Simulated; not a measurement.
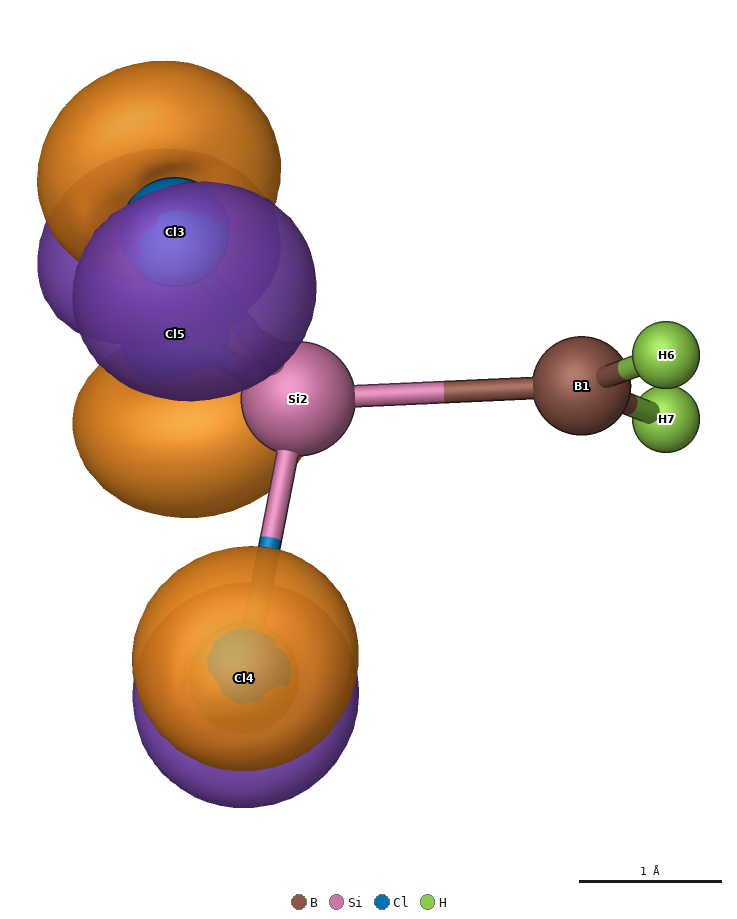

BCl3H2Si (SMILES B[Si](Cl)(Cl)Cl). The HOMO−1 at ±0.15 Å⁻³ᐟ² (orange and purple are the two phases), seen from one side.

Geometry: PBE0-D4/def2-TZVP.

The calculation used an electronic-structure code, RKS PBE0-D4/def2-TZVPP.

The calculation's input:

```
crystal:
  periodic: [false, false, false]
  atoms:
    - {symbol: B, position_ang: [0.273032, 0.172559, 1.230256]}
    - {symbol: Si, position_ang: [-0.137714, -0.042574, -0.712587]}
    - {symbol: Cl, position_ang: [-1.885444, 0.836324, -1.294356]}
    - {symbol: Cl, position_ang: [-0.310347, -2.072392, -0.941412]}
    - {symbol: Cl, position_ang: [1.333886, 0.636899, -1.952827]}
    - {symbol: H, position_ang: [-0.616200, 0.263322, 2.019193]}
    - {symbol: H, position_ang: [1.403986, 0.137863, 1.605933]}
basis:
  gaussian: {orbitals: def2-TZVPP}
hamiltonian: {xc: pbe0, dispersion: d4}
output: {orbitals: {seedname: orbitals}}
```

Launched as:

```sh
dft run in.yaml --threads 4 --pin off --events-out ev --progress --plain --max-ram 10444MiB
```

> What is the character of this orbital?

Its weight (Hirshfeld) is mainly on Cl3 (about 35 %), Cl5 (about 35 %) and Cl4 (about 25 %); largely a combination of lone pairs on Cl3, Cl5 and Cl4. Its energy is −9.25 eV.

Timing: a run of the PBE0-D4/def2-TZVPP single point behind this (7 atoms in its input) took 2.1 s of wall time on 4 threads of Intel Xeon Platinum 8581C. The host was shared, so the time is rough. The program was a development build.
